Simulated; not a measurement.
# Liquid Na2CO3 at 1140 K (114 atoms): from LDA to hybrid functionals, part 2 of 4

Wanted: a ladder of functionals for liquid Na2CO3 at 1140 K (114 atoms) at one geometry.

Kohn-Sham DFT, PBE, PAW (set soft_2), plane waves.

The cell: 19 C, 57 O and 38 Na. The network of bonds at the start is that of the classical potential that made the cell. Sampling is at Γ alone, for a cell whose shortest periodic width is 12 Å.

So far. Step 2 (Plane-wave single point): The r.m.s. force component of 2.4 eV/Å and the pressure of 5.5 GPa set the scale for the differences below.

### 3. Functional HSE06

HSE06 mixes in a quarter of exact exchange at short range, which counters self-interaction, at a higher cost.

This step: Kohn-Sham DFT, HSE06, PAW (set soft_2), plane waves.

input.yaml reads:

```yaml
crystal:
  lattice:
    - [11.92881, 0.0, 0.0]
    - [0.0, 11.92881, 0.0]
    - [0.0, 0.0, 11.92881]
  atoms:
    [... the 114 atom lines of step 2 ...]
kpoints:
  mp_grid: { grid: [1, 1, 1] }
hamiltonian:
  xc: hse06
scf:
  occupations: { method: fermi_dirac, width: 0.025 }
output:
  forces: true
  stress: true
  populations: true
  dos:
    method: { smearing: { sigma: 0.08 } }
    de: 0.1
    projected: { site_lists: { C: [C], Na: [Na], O: [O] } }
  eigenvalues: true
```

The run is started by

```sh
> dft run input.yaml --threads 6 --pin off --max-ram 102400MiB --backend cuda --events-out ev --progress --plain --runs-dir out
```

Output:

```text
Warning: output.stress: scf.convergence.dr2_threshold = 1e-7 eV (the SCF's general default) is looser than the 1.6e-9 eV advised for a printed stress (1e-10 eV for each atom of the cell: 114, of which 16 are counted). What an SCF threshold leaves in a stress goes as its square root, and in the free energy as the threshold itself, and one threshold admits the most on a small cell: [...]
Warning: output.stress: scf.exx.energy_threshold = 1e-6 eV is looser than the 1.6e-7 eV advised for a stress under a hybrid functional (1e-8 eV for each atom of the cell: 114, of which 16 are counted). Every SCF of the exchange loop can meet its threshold on dr2 while the loop round them stops early: [...]
[...]
GPU FFT provider: cuFFT
GPU libraries: cuBLAS 13.8.2, cuFFT 12.4.0, cuSOLVER 12.3.4
Crystal: 114 atoms, lattice volume = 1697.428 Å³
Basis set: ecut = 420 eV, 33131 PW (Γ), exchange–correlation on 160×160×160 points (8 copies of the dense FFT grid, shifted against one another)
Bands: 494, of which v1, the nominal top of the filled ones, is band 380 counted from 1 (379 counted from 0)
Symmetry: 1 space group operations
[...]
k-points: 1
[...]
GPU buffer pool allocated for 512000 grid points (all kernels)
[...]
SCF iter   1: F=—  HF=-93619.584407 eV  |F-HF|=—  |Δ(HF+E_count)|=         —  Δρ=2.87e-3  dr2=2.80e-1  ethr=1.77e-3  ⟨swp⟩=17.0  Hψ=2331  notcnv=0
[...]
SCF iter   5: F=—  HF=-93619.590616 eV  |F-HF|=—  |Δ(HF+E_count)|=   1.89e-3  Δρ=1.53e-4  dr2=2.85e-4  ethr=3.70e-8  ⟨swp⟩=4.0  Hψ=2077  notcnv=0  defer=3
SCF iter   6: F=-93619.591083 eV  HF=-93619.591036 eV  |F-HF|=4.61e-5  |Δ(HF+E_count)|=   4.21e-4  Δρ=6.49e-5  dr2=5.32e-5  ethr=3.70e-8  ⟨swp⟩=6.0  Hψ=1071  notcnv=0  defer=3
SCF 1 stopped early in 6 iterations: F = -93619.591083 eV  dr2 = 5.32e-5
[...]
GPU FFT provider: cuFFT
GPU libraries: cuBLAS 13.8.2, cuFFT 12.4.0, cuSOLVER 12.3.4
[...]
GPU buffer pool allocated for 512000 grid points (all kernels)
[...]
Exchange kernel: α = 0.2500, screened, ω = 0.2079 Å⁻¹, Wigner–Seitz truncation, v(0) = 977.3757 eV·Å³, q-mesh 1×1×1, nearest image of the exchange supercell L = 11.93 Å, pair-density grid 60×60×60, without the augmentation charges, whose exchange is taken in its separable form (sized by the pseudopotential files, [...]
Frozen-core exchange: fock
SCF iter   1: F=—  HF=-93613.953876 eV  |F-HF|=—  |Δ(HF+E_count)|=         —  Δρ=9.05e-3  dr2=1.12e0  ethr=7.00e-8  ⟨swp⟩=20.0  Hψ=3012  notcnv=3
[...]
SCF iter   6: F=—  HF=-93613.761972 eV  |F-HF|=—  |Δ(HF+E_count)|=   8.74e-4  Δρ=3.30e-4  dr2=2.06e-3  ethr=7.00e-8  ⟨swp⟩=5.0  Hψ=1327  notcnv=0
SCF iter   7: F=-93613.761460 eV  HF=-93613.761485 eV  |F-HF|=2.57e-5  |Δ(HF+E_count)|=   4.87e-4  Δρ=5.13e-5  dr2=3.85e-5  ethr=7.00e-8  ⟨swp⟩=5.0  Hψ=1031  notcnv=0
SCF 2 stopped early in 7 iterations: F = -93613.761460 eV  dr2 = 3.85e-5
  Residual-converged pass: ⟨swp⟩=4.0  Hψ=1400  notcnv=0  max |occ|·‖R‖ = 3.8e-6 eV (tolerance 6.7e-6 eV)  dr2=3.75e-5  dr2_onsite=1.44e-6  max |Δocc| = 0.0e0
[...]
hybrid outer 1: dexx = +2.525e-1 eV, tail = 2.84e-4 eV
GPU FFT provider: cuFFT
GPU libraries: cuBLAS 13.8.2, cuFFT 12.4.0, cuSOLVER 12.3.4
GPU buffer pool allocated for 512000 grid points (all kernels)
[...]
Frozen-core exchange: fock
SCF iter   1: F=—  HF=-93613.758049 eV  |F-HF|=—  |Δ(HF+E_count)|=         —  Δρ=4.84e-5  dr2=1.88e-5  ethr=1.87e-7  ⟨swp⟩=18.0  Hψ=1379  notcnv=0
[...]
SCF iter   5: F=—  HF=-93613.758050 eV  |F-HF|=—  |Δ(HF+E_count)|=   8.65e-8  Δρ=1.82e-6  dr2=3.69e-8  ethr=6.19e-12 (applied; sched 4.58e-12)  ⟨swp⟩=13.0  Hψ=1332  notcnv=0  defer=7
SCF iter   6: F=-93613.758050 eV  HF=-93613.758050 eV  |F-HF|=7.55e-9  |Δ(HF+E_count)|=   7.65e-9  Δρ=7.50e-7  dr2=8.46e-9  ethr=6.04e-12 (applied; sched 4.58e-12)  ⟨swp⟩=6.0  Hψ=1019  notcnv=0  defer=3
SCF 3 converged in 6 iterations: F = -93613.758050 eV  dr2 = 8.46e-9
[...]
hybrid outer 2: dexx = +6.580e-6 eV, tail = 4.29e-8 eV, Δε = 2.23e-3 eV (about 2.97e-5 eV left of the loop's levels), ΔF = 8.31e-3 eV/Å (tail 4.72e-4)
hybrid SCF converged: 2 outer / 13 inner (+6 warm-up), last move |dexx| = 6.58e-6 eV, tail = 4.29e-8 eV
Stability not checked: this state was not tested for a lower state beside it, because the functional holds exact exchange (a hybrid, or Hartree-Fock), whose exchange loop this test does not read (fock_operator; see scf.lower_state_search)
Free energy (F): -93613.758050 eV
Frozen-core exchange: fock
[...]
Internal energy: -93613.758050 eV  (E = F + TS)
E sigma→0 (E₀):  -93613.758050 eV
Fermi energy:    3.691490 eV
[...]
Σ components = -93613.758050   (vs F -93613.758050, Δ=0.00e0)
--- Forces (eV/Å), atoms counted from 1 ---
  atom   1  C      2.57919830    -0.53185503     1.80391849
  atom   2  O     -0.84331029     0.04981806     0.24362669
  atom   3  O     -0.30686981     0.81254424     0.08916670
  atom   4  O     -1.28518672    -0.97826456    -2.15261320
[...]
atom 114  Na     0.56818906     0.04810470    -0.21271195
  max |Σ_I F_I| component: 1.68e-4 eV/Å
--- Stress (GPa, compression-positive) ---
        0.680392      -1.329562       0.523420
       -1.329561       1.644413       0.357513
        0.523419       0.357515       5.288365
  P = ⅓ Tr σ = 2.5377 GPa (25.377 kbar)
--- Band table (eV) ---
[...]
--- Löwdin populations: 114 sites ---
  site symbol       q [e]
     0      C      3.3089
     1      O      6.6886
     2      O      6.6824
[...]
113     Na      8.1539
  spilling = 0.006947 (of n_electrons = 760.000000)
```

Run time: 51 s. Hardware: 1 × NVIDIA H100 80GB HBM3 with 6 threads of AMD EPYC 7R13 (Zen 3), shared host; peak memory 4.8 GiB; 3.4 min of CPU time.

That memory is the host's; the program planned up to 5.7 GiB on the GPU.

The program notes that the exchange threshold is loose for the stress and the SCF threshold is loose for the stress.

Forces differ from the reference by 428 meV/Å r.m.s., 18 % of their size; the pressure by -3.0 GPa and the gap by +1.5 eV. It took 51 s and 19 cycles; the reference's time can't be set against it, since the two runs asked for unlike analyses.

The run gave:

| Property | Result |
| --- | --- |
| free energy | -93613.7580 eV |
| free energy per atom | -821.1733 eV/atom |
| SCF cycles | 19 |
| pressure | 2.538 GPa |
| r.m.s. force component | 2.279 eV/Å |
| longest force | 10.91 eV/Å |
| Fermi energy | 3.691 eV |
| gap (highest filled to lowest empty level) | 2.611 eV |
| spilling of the projection | 0.006947 |

Length of the force by element and coordination:

```csv
element,coordination,atoms,mean length of the force (eV/Å),spread,least,most
C,all,19,5.13,2.04,1.18,9.25
Na,all,38,0.738,0.263,0.254,1.49
Na,4,7,0.680,0.312,0.329,1.39
Na,5,14,0.839,0.266,0.422,1.49
Na,6,11,0.674,0.237,0.254,1.01
Na,7,6,0.688,0.142,0.394,0.833
O,all,57,3.87,2.36,0.395,10.9
O,4,27,3.62,1.88,0.395,8.08
O,5,25,4.44,2.83,0.873,10.9
O,6,5,2.46,0.712,1.72,3.82
```

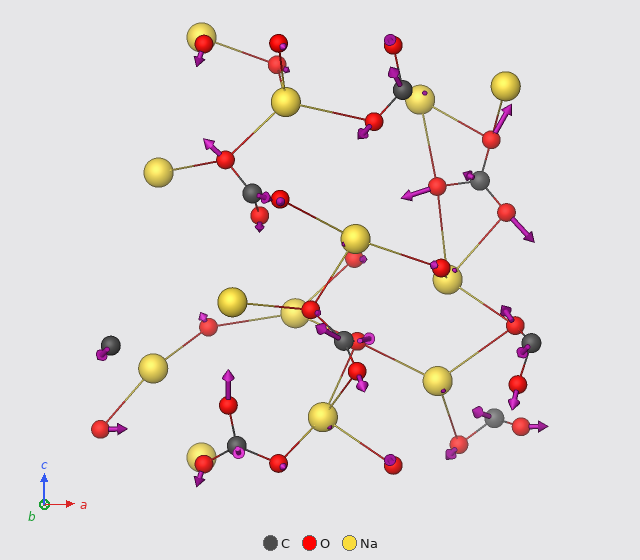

Forces as arrows; the longest in the cell is 10.9 eV/Å. Drawn is a slice 4 Å thick, seen along the normal of the ac plane. Bonds to atoms that aren't drawn are left out.

Löwdin charges by element and coordination (they lack the spilled electrons, 0.046 e an atom on average):

```csv
element,coordination,atoms,mean charge (e),spread,least,most
C,all,19,0.695,0.024,0.646,0.742
Na,all,38,0.809,0.0154,0.775,0.846
Na,4,7,0.818,0.0134,0.798,0.846
Na,5,14,0.809,0.0136,0.786,0.832
Na,6,11,0.805,0.0135,0.775,0.823
Na,7,6,0.805,0.0203,0.777,0.830
O,all,57,-0.678,0.0365,-0.767,-0.573
O,4,27,-0.670,0.0364,-0.738,-0.573
O,5,25,-0.690,0.0351,-0.767,-0.611
O,6,5,-0.666,0.0264,-0.706,-0.624
```

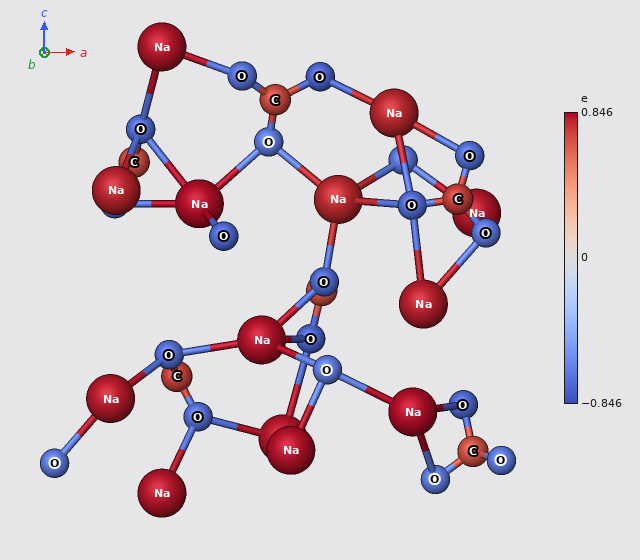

Atoms coloured by Löwdin charge. Drawn is a slice 4 Å thick, seen along the normal of the ac plane.

States in the cell by windows of 1 eV, zero at the Fermi level; the larger projections on atomic orbitals stand beside the total:

```csv
from (eV),to (eV),total,O p,Na s,C p,O s
-18,-12,0.0,0.0,0.0,0.0,0.0
-12,-11,8.5,4.8,0.3,0.1,2.3
-11,-10,29.5,17.0,1.1,0.4,8.1
-10,-9,52.9,33.5,0.7,12.8,4.9
-9,-8,56.2,36.8,0.6,11.3,6.5
-8,-7,4.9,3.2,0.1,0.8,0.6
-7,-6,2.0,1.9,0.1,0.0,0.0
-6,-5,31.8,30.1,1.0,0.1,0.1
-5,-4,85.9,82.8,1.4,0.2,0.2
-4,-3,37.1,36.0,0.4,0.1,0.1
-3,-2,30.8,30.4,0.1,0.0,0.0
-2,-1,2.4,2.4,0.0,0.0,0.0
-1,1,0.0,0.0,0.0,0.0,0.0
1,2,2.0,0.1,1.4,0.1,0.3
2,3,15.3,2.1,8.7,1.8,0.9
3,4,17.7,2.6,9.2,2.5,0.8
4,5,27.3,4.9,10.8,5.5,0.8
```

The curve was stored every 0.10 eV, coarse against its broadening of 0.08 eV, so these counts are rough.

Between -26 and -18 eV lie 92 more states.

The stored curve holds about 434 of the 760 electrons; the rest, give or take the few that broadening carries across the Fermi level, lie in deeper levels below its range.

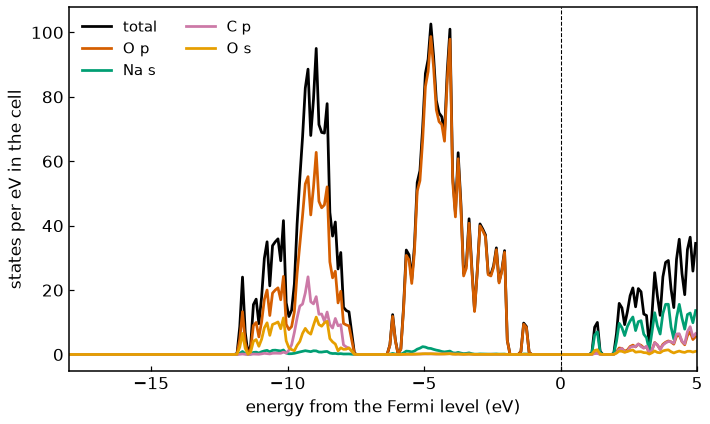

Total and projected density of states, with the broadening of the input.

The levels nearest the highest filled one (over half full), pooled over k-points and spins:

```csv
level less the highest filled one (eV),occupation
-1.02,2
-0.943,2
-0.795,2
-0.778,2
-0.763,2
0,2
2.61,0
3.43,0
3.55,0
3.73,0
3.89,0
3.94,0
```

### 4. Functional r2SCAN (500 eV)

The meta-GGA r2SCAN uses the kinetic energy density as well as the density and its gradient. Besides, the cutoff goes from 420 to 500 eV.

This step: Kohn-Sham DFT, r2SCAN, PAW (set soft_2), plane waves.

Changes to input.yaml since step 3:

```diff
@@ -10,3 +10,3 @@
 hamiltonian:
-  xc: hse06
+  xc: r2scan
 scf:
```

Output:

```text
[...]
GPU FFT provider: cuFFT
GPU libraries: cuBLAS 13.8.2, cuFFT 12.4.0, cuSOLVER 12.3.4
Crystal: 114 atoms, lattice volume = 1697.428 Å³
Basis set: ecut = 500 eV, 43147 PW (Γ), exchange–correlation on 360×360×360 points (64 copies of the dense FFT grid, shifted against one another)
Bands: 494, of which v1, the nominal top of the filled ones, is band 380 counted from 1 (379 counted from 0)
Symmetry: 1 space group operations
[...]
k-points: 1
[...]
GPU buffer pool allocated for 729000 grid points (all kernels)
[...]
SCF iter   1: F=—  HF=-93785.934106 eV  |F-HF|=—  |Δ(HF+E_count)|=         —  Δρ=1.02e-2  dr2=1.59e0  dr2_τ=1.12e1  ethr=1.77e-3  ⟨swp⟩=6.0  Hψ=2032  notcnv=0  defer=12
[...]
SCF iter  10: F=—  HF=-93787.396037 eV  |F-HF|=—  |Δ(HF+E_count)|=   4.26e-7  Δρ=3.42e-6  dr2=1.88e-7  dr2_τ=2.61e-8  ethr=8.39e-11  ⟨swp⟩=3.0  Hψ=818  notcnv=0  defer=105
SCF iter  11: F=-93787.396038 eV  HF=-93787.396038 eV  |F-HF|=9.90e-9  |Δ(HF+E_count)|=   8.39e-8  Δρ=7.49e-7  dr2=1.10e-8  dr2_τ=1.47e-9  ethr=1.32e-11  ⟨swp⟩=14.0  Hψ=2652  notcnv=0
SCF 1 converged in 11 iterations: F = -93787.396038 eV  dr2 = 1.10e-8
[...]
SCF converged after 11 iterations
Free energy (F): -93787.396038 eV
[...]
Internal energy: -93787.396038 eV  (E = F + TS)
E sigma→0 (E₀):  -93787.396038 eV
Fermi energy:    3.985229 eV
[...]
Σ components = -93787.396038   (vs F -93787.396038, Δ=0.00e0)
--- Forces (eV/Å), atoms counted from 1 ---
  atom   1  C      2.43831659    -0.47949185     1.80539829
  atom   2  O     -0.76870253    -0.27374464     0.60389798
  atom   3  O     -0.01594276     1.21144203     0.08886630
  atom   4  O     -1.48138199    -1.07071693    -2.53057552
[...]
atom 114  Na     0.54042123     0.04072746    -0.20786447
  max |Σ_I F_I| component: 1.60e-4 eV/Å
--- Stress (GPa, compression-positive) ---
        1.016727      -1.415962       0.450631
       -1.415962       1.936972       0.390285
        0.450631       0.390285       5.788770
  P = ⅓ Tr σ = 2.9142 GPa (29.142 kbar)
--- Band table (eV) ---
[...]
--- Löwdin populations: 114 sites ---
  site symbol       q [e]
     0      C      3.3186
     1      O      6.6819
     2      O      6.6760
[...]
113     Na      8.1590
  spilling = 0.006864 (of n_electrons = 760.000000)
```

It took 6.7 s on 1 × NVIDIA H100 80GB HBM3 with 6 threads; peak memory 1.5 GiB.

That memory is the host's; the program planned up to 5.7 GiB on the GPU.

Forces differ from the reference by 227 meV/Å r.m.s., 9.5 % of their size; the pressure by -2.6 GPa and the gap by +0.44 eV. It took 6.7 s and 11 cycles; the reference's time can't be set against it, since the two runs asked for unlike analyses.

### 5. Functional LDA

LDA has no gradient correction and tends to overbind.

This step: Kohn-Sham DFT, LDA, PAW (set soft_2), plane waves.

Changes to input.yaml since step 4:

```diff
@@ -10,3 +10,3 @@
 hamiltonian:
-  xc: r2scan
+  xc: lda
 scf:
```

Output:

```text
[...]
GPU FFT provider: cuFFT
GPU libraries: cuBLAS 13.8.2, cuFFT 12.4.0, cuSOLVER 12.3.4
Crystal: 114 atoms, lattice volume = 1697.428 Å³
Basis set: ecut = 420 eV, 33131 PW (Γ)
Bands: 494, of which v1, the nominal top of the filled ones, is band 380 counted from 1 (379 counted from 0)
Symmetry: 1 space group operations
[...]
k-points: 1
[...]
GPU buffer pool allocated for 512000 grid points (all kernels)
[...]
SCF iter   1: F=—  HF=-92019.210612 eV  |F-HF|=—  |Δ(HF+E_count)|=         —  Δρ=1.08e-2  dr2=1.71e0  ethr=1.77e-3  ⟨swp⟩=6.0  Hψ=1902  notcnv=0  defer=20
[...]
SCF iter  10: F=—  HF=-92018.616322 eV  |F-HF|=—  |Δ(HF+E_count)|=   2.36e-7  Δρ=5.36e-6  dr2=4.66e-7  ethr=2.25e-10  ⟨swp⟩=3.0  Hψ=706  notcnv=0  defer=104
SCF iter  11: F=-92018.616322 eV  HF=-92018.616322 eV  |F-HF|=1.58e-8  |Δ(HF+E_count)|=   9.63e-8  Δρ=1.42e-6  dr2=4.36e-8  ethr=1.32e-11  ⟨swp⟩=11.0  Hψ=2438  notcnv=0
SCF 1 converged in 11 iterations: F = -92018.616322 eV  dr2 = 4.36e-8
[...]
SCF converged after 11 iterations
Free energy (F): -92018.616322 eV
[...]
Internal energy: -92018.616322 eV  (E = F + TS)
E sigma→0 (E₀):  -92018.616322 eV
Entropy (-TS):   -0.000000 eV (-0.000 meV/atom)
Fermi energy:    3.638833 eV
[...]
Σ components = -92018.616322   (vs F -92018.616322, Δ=0.00e0)
--- Forces (eV/Å), atoms counted from 1 ---
  atom   1  C      2.41594160    -0.52023785     1.77583348
  atom   2  O     -0.72634367    -0.11683759     0.35561105
  atom   3  O     -0.10885277     1.02684724     0.13511851
  atom   4  O     -1.38419334    -1.02140880    -2.34630300
[...]
atom 114  Na     0.63278986     0.04742598    -0.23838079
  max |Σ_I F_I| component: 1.64e-4 eV/Å
--- Stress (GPa, compression-positive) ---
       -1.058808      -1.314653       0.516337
       -1.314653      -0.044210       0.327548
        0.516337       0.327548       3.510038
  P = ⅓ Tr σ = 0.8023 GPa (8.023 kbar)
--- Band table (eV) ---
[...]
--- Löwdin populations: 114 sites ---
  site symbol       q [e]
     0      C      3.3818
     1      O      6.6386
     2      O      6.6342
[...]
113     Na      8.1836
  spilling = 0.007187 (of n_electrons = 760.000000)
```

The job ended after 4.3 s (1 × NVIDIA H100 80GB HBM3 with 6 threads; peak memory 1.1 GiB; 4.7 s of CPU time).

That memory is the host's; the program planned up to 4.9 GiB on the GPU.

Forces differ from the reference by 322 meV/Å r.m.s., 14 % of their size; the pressure by -4.7 GPa and the gap by -0.17 eV.

(Part 2 of 4 ends here.)

[Logs are printed without paths, hosts, clocks, repeated set-up lines and the standing remarks that a program may print on its own settings, such as how far it seeks lower states.]

[Hosts, paths, dates, database ids (printed as entryN), source tags and the programs' standing remarks are cut or masked in the printed files.]
